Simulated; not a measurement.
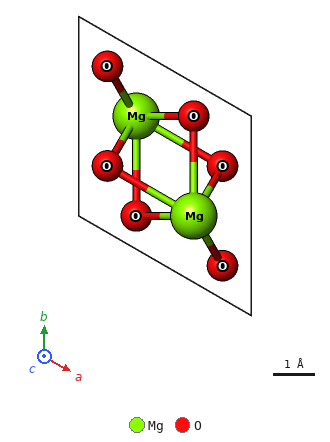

Fig. 1: The structure (ball-and-stick view of the cell of the calculation, along the c axis).

# Single-point calculation, with input and output: MgO3

MgO3 (P6₃/mmc, 8 atoms in the cell), computed with DFT PBE, scalar-relativistic, plane waves, PAW, no spin polarisation.

The structure was made by swapping elements on the sites of another compound; it need not be a known phase. It belongs to a series of runs on one base structure; here: Ni3Sn (D0_19) type (P6_3/mmc, No. 194). Figures and captions count atoms from 1; the log counts them from 0 in places.

Input
```yaml
crystal:
  lattice:
    - [4.9394266828, 0.0, 0.0]
    - [-2.4697133414, 4.2776689874, 0.0]
    - [0.0, 0.0, 3.9646520285]
  atoms:
    - { symbol: Mg, position: [0.3333333333, 0.6666666667, 0.25] }
    - { symbol: Mg, position: [0.6666666667, 0.3333333333, 0.75] }
    - { symbol: O, position: [0.833, 0.666, 0.25] }
    - { symbol: O, position: [0.167, 0.833, 0.75] }
    - { symbol: O, position: [0.334, 0.167, 0.25] }
    - { symbol: O, position: [0.167, 0.334, 0.75] }
    - { symbol: O, position: [0.833, 0.167, 0.25] }
    - { symbol: O, position: [0.666, 0.833, 0.75] }
basis:
  ecutwfc: 420
kpoints:
  mp_grid: { grid: [6, 6, 4] }
hamiltonian:
  xc: pbe
scf:
  occupations: { method: gaussian, width: 0.1 }
  lower_state_search: "off"
output:
  forces: true
  stress: true
  eigenvalues: true
```

Hardware: 1 thread of Intel Xeon (Granite Rapids), 176 GiB of memory available, shared host.

Launched with:
```bash
dft run input.yaml --threads 1 --pin off --max-ram 2560MiB --backend cpu --events-out ev --progress --plain --runs-dir out
```

The program's output
```
Engine: dft, x86_64-unknown-linux-gnu
Pseudopotentials: kind: paw
Pseudopotential: Mg, paw, valence charge 10, recommended cutoff 420 eV (normal), Mg.paw
Pseudopotential: O, paw, valence charge 6, recommended cutoff 420 eV (normal), O.paw
Functional definition: PBE
  parameter kappa = 0.804
  parameter beta = 0.06672455060314922
  exchange = pbe_x(kappa = kappa, mu = beta*pi^2/3)
  correlation = pbe_c(beta = beta)
Crystal: 8 atoms, lattice volume = 83.770 Å³
Basis set: ecut = 420 eV, 1675 PW (Γ), exchange–correlation on 72×72×54 points (8 copies of the dense FFT grid, shifted against one another)
Bands: 36, of which v1, the nominal top of the filled ones, is band 28 counted from 1 (27 counted from 0)
Symmetry: 24 space group operations
Space group: P63/mmc (ITA 194), of the structure as read, at distance tolerance 4.4e-5 Å
k-points: 21 of 144
Non-local potential: Mg, projectors of the file, l = 0: 3, l = 1: 2, l = 2: 1
Non-local potential: O, projectors of the file, l = 0: 2, l = 1: 2, l = 2: 1
PAW form: soft (Blöchl's): semilocal exchange-correlation on the pseudo side does not see the compensation charge
PAW one-centre angular grid: Mg, 110 points (default); XC on 64 Gauss nodes
PAW one-centre angular grid: O, 110 points (default); XC on 64 Gauss nodes
Initial density: superposition of atomic densities (neutral atoms: chi_scale 0, normalization atom), corrected by the library's trained network
Initial wavefunctions: pseudopotential atomic-orbital guess
Functional: x = pbe(κ = 0.804, μ = 0.2195149727645171), c = pbe(β = 0.06672455060314922)
SCF iter   1: F=—  HF=-7236.127172 eV  |F-HF|=—  |Δ(HF+E_count)|=         —  Δρ=7.52e-3  dr2=1.11e-2  ethr=1.77e-3  ⟨swp⟩=7.0  Hψ=3036  notcnv=0
preconditioner: auto → Kerker (q_TF=auto, 2.551 Å⁻¹)  [metal: Δε(μ)=0.021 eV  Ē_g=11.374 eV  σ=0.100 eV  W_gap=0.12  n_scr=26 (ndim 8)  ℏωp=25.7 eV  f_vac=0.000  D(μ)=10.21/eV (n_scr^D=148)]
SCF iter   2: F=—  HF=-7236.120615 eV  |F-HF|=—  |Δ(HF+E_count)|=   6.56e-3  Δρ=2.91e-3  dr2=2.18e-3  ethr=1.98e-5  ⟨swp⟩=2.0  Hψ=1134  notcnv=0
SCF iter   3: F=—  HF=-7236.120247 eV  |F-HF|=—  |Δ(HF+E_count)|=   3.67e-4  Δρ=4.20e-4  dr2=1.51e-4  ethr=3.89e-6  ⟨swp⟩=1.1  Hψ=758  notcnv=0
SCF iter   4: F=—  HF=-7236.120230 eV  |F-HF|=—  |Δ(HF+E_count)|=   1.69e-5  Δρ=1.28e-4  dr2=2.75e-5  ethr=2.69e-7  ⟨swp⟩=2.0  Hψ=1281  notcnv=0
SCF iter   5: F=—  HF=-7236.120278 eV  |F-HF|=—  |Δ(HF+E_count)|=   4.78e-5  Δρ=5.30e-5  dr2=4.48e-6  ethr=4.92e-8  ⟨swp⟩=2.4  Hψ=1204  notcnv=0
SCF iter   6: F=—  HF=-7236.120277 eV  |F-HF|=—  |Δ(HF+E_count)|=   7.08e-7  Δρ=2.22e-5  dr2=9.73e-7  ethr=8.01e-9  ⟨swp⟩=1.1  Hψ=767  notcnv=0
SCF iter   7: F=—  HF=-7236.120277 eV  |F-HF|=—  |Δ(HF+E_count)|=   1.18e-7  Δρ=7.15e-6  dr2=1.55e-7  ethr=1.74e-9  ⟨swp⟩=2.6  Hψ=1034  notcnv=0
SCF iter   8: F=-7236.120277 eV  HF=-7236.120277 eV  |F-HF|=7.21e-9  |Δ(HF+E_count)|=   3.83e-8  Δρ=2.99e-6  dr2=1.33e-8  ethr=1.79e-10  ⟨swp⟩=6.6  Hψ=2735  notcnv=0
SCF 1 converged in 8 iterations: F = -7236.120277 eV  dr2 = 1.33e-8
  greatest PAW one-centre occupation: 1.000 electrons in one spin orbital (limit 2), on the Mg atom at site 1 (counted from 0), in its partial waves of l = 0
SCF converged after 8 iterations
Free energy (F): -7236.120277 eV
Harris-Foulkes:  -7236.120277 eV  (|F-HF|=7.21e-9)
Internal energy: -7236.070121 eV  (E = F + TS)
E sigma→0 (E₀):  -7236.095199 eV
Entropy (-TS):   -0.050156 eV (-6.270 meV/atom)
Fermi energy:    4.829127 eV
--- Per-component energies (eV) ---
  E_band       = -780.378460
  E_kinetic    = 1162.019384
  E_local      = -4523.917596  (includes V_loc(G=0)·N_el)
  E_nonlocal   = 480.771163
  E_hartree    = 1492.718607
  E_xc         = -488.338279
  E_vxc        = -622.914755  (∫ρ·V_xc dr)
  E_paw        = -1524.448081  (= ΣΔE_a)
  E_vpaw       = -261.786402  (= ΣTr[D̂ρ^β])
  E_aug_tail   = 0.013106  (compensation charges beyond the density's cutoff)
  E_ewald      = -3834.888424
  E_smearing   = -0.050156  (= −TS)
  E_closure    = -0.000000  (closes the sum)
  Σ components = -7236.120277   (vs F -7236.120277, Δ=0.00e0)
--- Forces (eV/Å), atoms counted from 1 ---
  atom   1  Mg    -0.00000000    -0.00000000     0.00000000
  atom   2  Mg    -0.00000000     0.00000000     0.00000000
  atom   3  O      0.00000000    -1.11811203     0.00000000
  atom   4  O      0.96831342    -0.55905601     0.00000000
  atom   5  O      0.96831342     0.55905601     0.00000000
  atom   6  O      0.00000000     1.11811203     0.00000000
  atom   7  O     -0.96831342     0.55905601     0.00000000
  atom   8  O     -0.96831342    -0.55905601     0.00000000
  max |Σ_I F_I| component: 4.44e-16 eV/Å
--- Stress (GPa, compression-positive) ---
      -19.238810       0.000000       0.000000
       -0.000000     -19.238810       0.000000
        0.000000       0.000000      -6.252839
  P = ⅓ Tr σ = -14.9102 GPa (-149.102 kbar)
--- Band table (eV; the first three rows and the last of 21) ---
  k-point 0: bands = ["-69.4657", "-69.4649", "-36.2210", "-36.2210", "-36.2206", "-36.2159", "-36.2159", "-36.2157", "-13.7124", "-11.6167", "-11.6167", "-11.5643", "-10.7383", "-10.7383", "-0.0946", "0.2707", "1.1127", "1.1127", "1.2809", "2.3475", "2.3475", "2.6394", "2.6394", "3.9257", "4.3792", "4.3792", "4.8436", "5.2309", "5.2309", "5.4082", "5.4352", "5.4352", "10.2546", "11.9253", "16.0073", "17.1253"]
  k-point 1: bands = ["-69.4655", "-69.4650", "-36.2207", "-36.2202", "-36.2202", "-36.2173", "-36.2166", "-36.2166", "-13.4390", "-11.9291", "-11.4825", "-11.4825", "-10.8581", "-10.8581", "0.0999", "0.3317", "0.6859", "0.6859", "1.5742", "1.5742", "1.6346", "3.5827", "3.5827", "3.8632", "4.1234", "4.7722", "4.7722", "5.1699", "5.3314", "5.3314", "5.3960", "5.3960", "11.1502", "11.6231", "16.9912", "17.1354"]
  k-point 2: bands = ["-69.4652", "-69.4652", "-36.2199", "-36.2199", "-36.2183", "-36.2183", "-36.2183", "-36.2183", "-12.7287", "-12.7287", "-11.1634", "-11.1634", "-11.1634", "-11.1634", "0.4025", "0.4025", "0.7287", "0.7287", "0.7287", "0.7287", "2.4366", "2.4366", "4.6262", "4.6262", "4.6962", "4.6962", "4.6962", "4.6962", "5.3385", "5.3385", "5.3385", "5.3385", "11.7348", "11.7348", "17.1490", "17.1490"]
  k-point 20: bands = ["-69.4652", "-69.4652", "-36.2228", "-36.2228", "-36.2184", "-36.2184", "-36.2154", "-36.2154", "-12.0916", "-12.0916", "-11.9155", "-11.9155", "-11.2076", "-11.2076", "0.2837", "0.2837", "1.5338", "1.5338", "1.9896", "1.9896", "2.9045", "2.9045", "2.9437", "2.9437", "4.2159", "4.2159", "4.3392", "4.3392", "4.9816", "4.9816", "5.1304", "5.1304", "13.2663", "13.2663", "15.3765", "15.3765"]
```

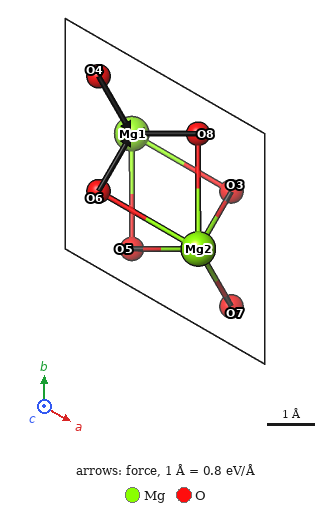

Fig. 2: Forces on the atoms as black arrows (ball-and-stick view of the cell of the calculation, along the c axis; atoms are numbered from 1 in the order of the input). The largest act on all 6 O atoms (1.12 eV/Å). The geometry is not a stationary point of this energy.

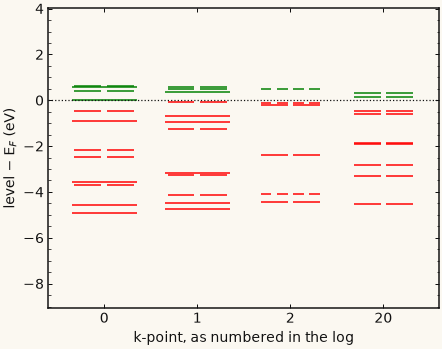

Fig. 3: Kohn–Sham levels near the Fermi level (dotted) at the few k-points that the log prints; levels within 0.02 eV of each other stand side by side. The system is metallic on the full mesh.

Key numbers

- outcome: converged
- space group (tolerance 0.01 Å): P6₃/mmc (194)
- electrons treated: 56
- free energy: −7236.1203 eV
- Fermi energy: 4.829 eV
- gap on the k-point mesh: none (metallic)
- pressure: −14.91 GPa
- largest force (length of the vector): 1.118 eV/Å
- wall time: 2.6 s
- peak memory: 0.37 GiB
